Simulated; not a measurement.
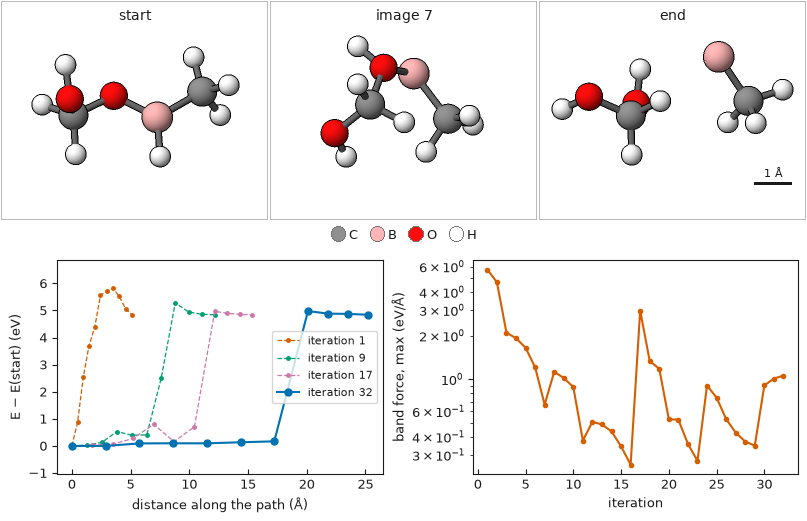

NEB run on C2H7BO2. Images are numbered from 0 (start) to 10 (end). The plot follows the band through its iterations. The picture is a ball-and-stick view, seen at a tilt.

Theory: RKS BHLYP-D4/def2-SVP. Settings: 9 movable images; climbing image; force threshold 0.05 eV/Å; iteration limit 32; starting path through a guess of the saddle point.

### Judge this run.

The result isn't final. The band hadn't converged when the run stopped after 32 iterations. The largest component of the band force went from 5.7 to 1.1 eV/Å. The barrier read from it is provisional: over the last two iterations the highest image moved from 4.93 eV to 4.98 eV. The first iteration put the highest image at 5.82 eV. Forward barrier 4.98 eV, backward barrier 0.14 eV, with image 7 at the top; the reaction energy is +4.84 eV.

Cost: the BHLYP-D4/def2-SVP path search behind this (12 atoms in its input) lasted 17 min of wall time on 2 threads of AMD EPYC 7R43 (Zen 3), with a peak memory of 0.24 GiB. The host was shared with other jobs. The program was a development build.
